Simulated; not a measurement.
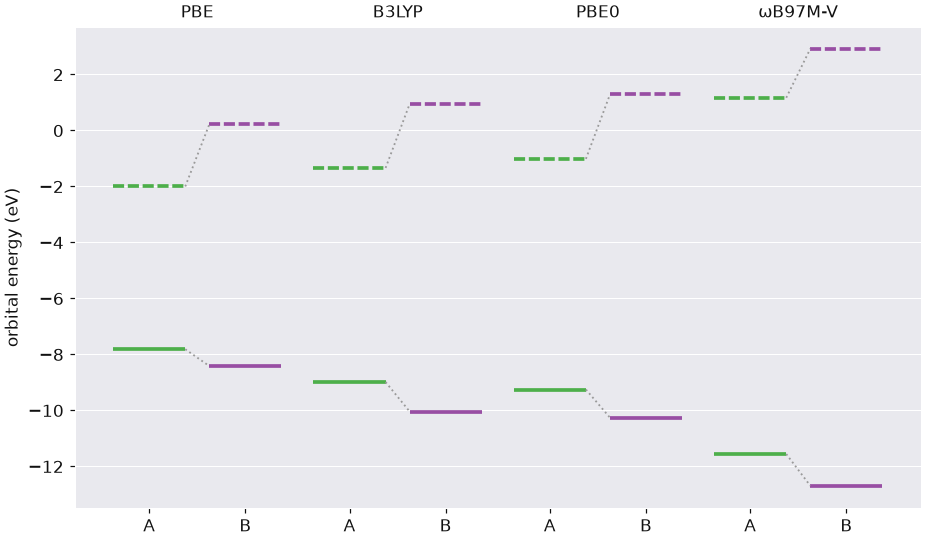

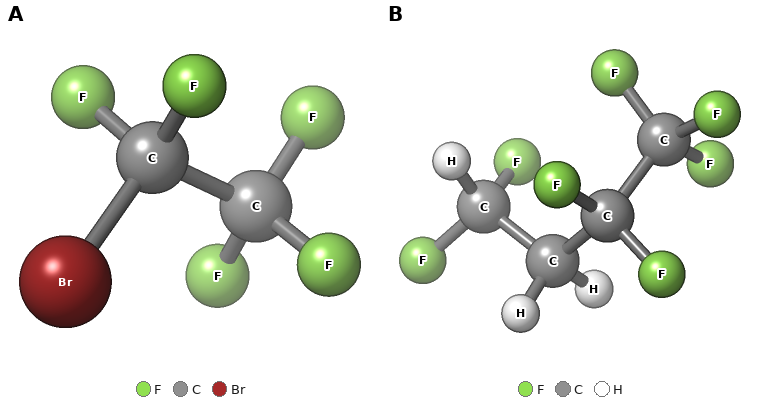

One change: A, C₂BrF₅ (SMILES FC(F)(F)C(F)(F)Br), becomes B, C₄H₃F₇ (SMILES FC(F)CC(F)(F)C(F)(F)F). Br on C is replaced by C₂H₃F₂ (bound through C). HOMO (solid) and LUMO (dashed) computed in def2-TZVPP at PBE0-D4/def2-TZVP geometries, both minima by their frequencies, gas phase. Empty levels above zero depend strongly on the basis.

What does the change do to HOMO and LUMO?

Answer. PBE: the HOMO falls by 0.60 eV, the LUMO rises by 2.22 eV, and the separation goes from 5.81 to 8.64 eV. B3LYP: the HOMO falls by 1.05 eV, the LUMO rises by 2.28 eV, and the separation goes from 7.65 to 10.99 eV. PBE0: the HOMO falls by 1.00 eV, the LUMO rises by 2.30 eV, and the separation goes from 8.24 to 11.55 eV. ωB97M-V: the HOMO falls by 1.13 eV, the LUMO rises by 1.75 eV, and the separation goes from 12.73 to 15.61 eV.

Do the functionals agree on the effect?

Answer. They agree on the direction for both levels; the HOMO shift lies between −1.13 and −0.60 eV and the LUMO shift between 1.75 and 2.30 eV, while the separations themselves differ by up to 7.0 eV between functionals.

Caveats: one conformer of each flexible molecule.
